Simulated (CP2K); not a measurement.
# ClH3Sn (SMILES [Cl][SnH3]): GFN0-xTB

Aim: the energy change on altering one bond length of ClH3Sn at GFN0-xTB, from 2 runs. 

The results are computed with CP2K 2026.2.

## (1) The molecule

ClH3Sn: 5 atoms, total charge 0, spin state singlet. SMILES: `[Cl][SnH3]`. Geometry: relaxed at PBE0-D4/def2-TZVP.

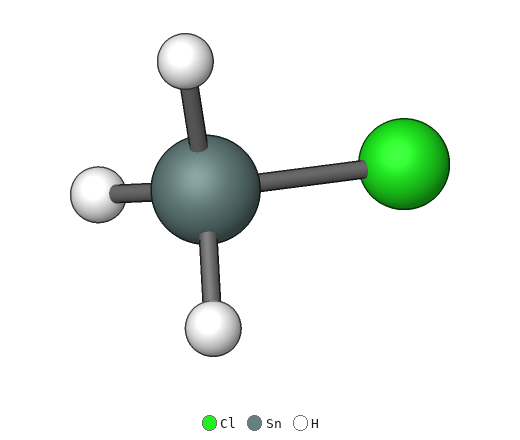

The structure, seen from a chosen angle (chlorine green, tin teal, hydrogen white).

## (2) Energy and forces at GFN0-xTB

molecule.xyz reads:

```xyz
5

Cl    -1.839400     0.332400     1.029900
Sn     0.168900    -0.044500    -0.097500
H     -0.120500     0.362900    -1.722400
H      0.522700    -1.694200     0.111100
H      1.318200     0.969900     0.637400
```

molecule.inp reads:

```
&GLOBAL
    PROJECT molecule
    RUN_TYPE ENERGY_FORCE
    PRINT_LEVEL MEDIUM
&END GLOBAL

&FORCE_EVAL
    METHOD Quickstep
    &DFT
        &QS
            METHOD XTB
            EPS_DEFAULT 1.0E-10
            &XTB
                GFN_TYPE 0
                CHECK_ATOMIC_CHARGES F
            &END XTB
        &END QS
        &POISSON
            PERIODIC NONE
            POISSON_SOLVER ANALYTIC
        &END POISSON
        &SCF
            SCF_GUESS ATOMIC
            EPS_SCF 1.0E-07
            MAX_SCF 150
            ADDED_MOS 8
            &DIAGONALIZATION
                ALGORITHM STANDARD
            &END DIAGONALIZATION
            &MIXING
                METHOD DIRECT_P_MIXING
                ALPHA 0.4
            &END MIXING
        &END SCF
        &PRINT
            &MOMENTS
                PERIODIC F
                REFERENCE COM
                MAX_MOMENT 1
            &END MOMENTS
            &MO ON
                ENERGIES T
                OCCUPATION_NUMBERS T
                NDIGITS 6
                &EACH
                    QS_SCF 0
                &END EACH
                ADD_LAST NUMERIC
            &END MO
            &HIRSHFELD OFF
            &END HIRSHFELD
        &END PRINT
    &END DFT
    &SUBSYS
        &CELL
            ABC 15.2 14.7 14.8
            PERIODIC NONE
        &END CELL
        &TOPOLOGY
            COORD_FILE_NAME molecule.xyz
            COORD_FILE_FORMAT XYZ
            &CENTER_COORDINATES
            &END CENTER_COORDINATES
        &END TOPOLOGY
    &END SUBSYS
    &PRINT
        &FORCES ON
        &END FORCES
    &END PRINT
&END FORCE_EVAL
```

The run is started by

```bash
OMP_NUM_THREADS=1 cp2k.psmp -i molecule.inp -o molecule.out
```

Log, cut to the lines that bear on the results:

```text
CP2K| version string:                                       CP2K version 2026.2
[...]
 GLOBAL| Method name                                                        CP2K
[...]
 GLOBAL| Run type                                                   ENERGY_FORCE
[...]
 TB_DIPOLE| Moment [Debye]          1.47849377      -0.27720388      -0.82990469
 TB_DIPOLE| Derivative [a.u.]       0.00000000       0.00000000       0.00000000
[... 28 lines left out ...]
[...]
```

Run time: 1.2 s. Hardware: 1 thread of AMD EPYC 7R43 (Zen 3), shared host; peak memory 0.18 GiB.

## (3) The distorted shape, same level

molecule.xyz reads:

```xyz
5

Cl    -1.550003    -0.074996     2.654785
Sn     0.458297    -0.451896     1.527385
H     -0.120500     0.362900    -1.722400
H      0.812097    -2.101596     1.735985
H      1.607597     0.562504     2.262285
```

gas.inp reads:

```
&GLOBAL
  PROJECT gas
  RUN_TYPE ENERGY_FORCE
  PRINT_LEVEL MEDIUM
&END GLOBAL

&FORCE_EVAL
  METHOD QS
  &DFT
    ! Quickstep
    &QS
      METHOD XTB
      EPS_DEFAULT 1.0E-10
      &XTB
        GFN_TYPE 0
        CHECK_ATOMIC_CHARGES F
      &END XTB
    &END QS
    ! no periodic images
    &POISSON
      PERIODIC NONE
      POISSON_SOLVER ANALYTIC
    &END POISSON
    ! SCF settings
    &SCF
      SCF_GUESS ATOMIC
      EPS_SCF 1.0E-07
      MAX_SCF 150
      ADDED_MOS 8
      &DIAGONALIZATION
        ALGORITHM STANDARD
      &END DIAGONALIZATION
      &MIXING
        METHOD DIRECT_P_MIXING
        ALPHA 0.4
      &END MIXING
    &END SCF
    ! extra output
    &PRINT
      &MOMENTS
        PERIODIC F
        REFERENCE COM
        MAX_MOMENT 1
      &END MOMENTS
      &MO ON
        ENERGIES T
        OCCUPATION_NUMBERS T
        NDIGITS 6
        &EACH
          QS_SCF 0
        &END EACH
        ADD_LAST NUMERIC
      &END MO
      &HIRSHFELD OFF
      &END HIRSHFELD
    &END PRINT
  &END DFT
  &SUBSYS
    ! box in angstrom
    &CELL
      ABC 15.2 14.7 16.4
      PERIODIC NONE
    &END CELL
    &TOPOLOGY
      COORD_FILE_NAME molecule.xyz
      COORD_FILE_FORMAT XYZ
      &CENTER_COORDINATES
      &END CENTER_COORDINATES
    &END TOPOLOGY
  &END SUBSYS
  &PRINT
    &FORCES ON
    &END FORCES
  &END PRINT
&END FORCE_EVAL
```

The run is started by

```bash
OMP_NUM_THREADS=1 cp2k.psmp -i gas.inp > gas.out 2>&1
```

Log, cut to the lines that bear on the results:

```text
CP2K| version string:                                       CP2K version 2026.2
[...]
 GLOBAL| Method name                                                        CP2K
[...]
 GLOBAL| Run type                                                   ENERGY_FORCE
[...]
 GENERATE| WARNING:: No connections detected for Hydrogen - Atom Nr:         3 !
[... 28 lines left out ...]
 xTB| tblite SCC mixer max weight:                                     1.000E+05
[...]
```

It took 1.1 s on 1 thread of AMD EPYC 7R43 (Zen 3), shared host; peak memory 0.18 GiB.

## (4) Outcome

At GFN0-xTB:

| quantity | value |
| --- | --- |
| first shape: total energy | -8.40561 Eh |
| first shape: dipole moment (from atomic charges alone) | 1.72 D |
| first shape: HOMO energy | -12.32 eV |
| first shape: LUMO energy | -5.20 eV |
| first shape: HOMO–LUMO gap | 7.11 eV |
| first shape: dispersion energy | -2.43 kJ/mol |
| first shape: largest force on an atom | 0.676 eV/Å |
| distorted shape: total energy | -8.28466 Eh |
| distorted shape: dipole moment (from atomic charges alone) | 13.07 D |
| distorted shape: HOMO energy | -12.18 eV |
| distorted shape: LUMO energy | -10.31 eV |
| distorted shape: HOMO–LUMO gap | 1.87 eV |
| distorted shape: dispersion energy | -2.52 kJ/mol |
| distorted shape: largest force on an atom | 1.447 eV/Å |
| energy change with the Sn2–H3 bond stretched from 1.700 to 3.400 Å | 3.291 eV |

**Reading.** One bond (distorted shape) is far stretched, which a spin-restricted single reference describes badly. With the Sn2–H3 bond stretched from 1.700 to 3.400 Å the energy rises by 3.29 eV (318 kJ/mol). The first shape isn't relaxed at this level, so the change isn't measured from a minimum. A restricted reference can't describe the breaking bond well at this length. The largest force (first shape) is 0.68 eV/Å: the shape isn't a stationary point for this species at this level.
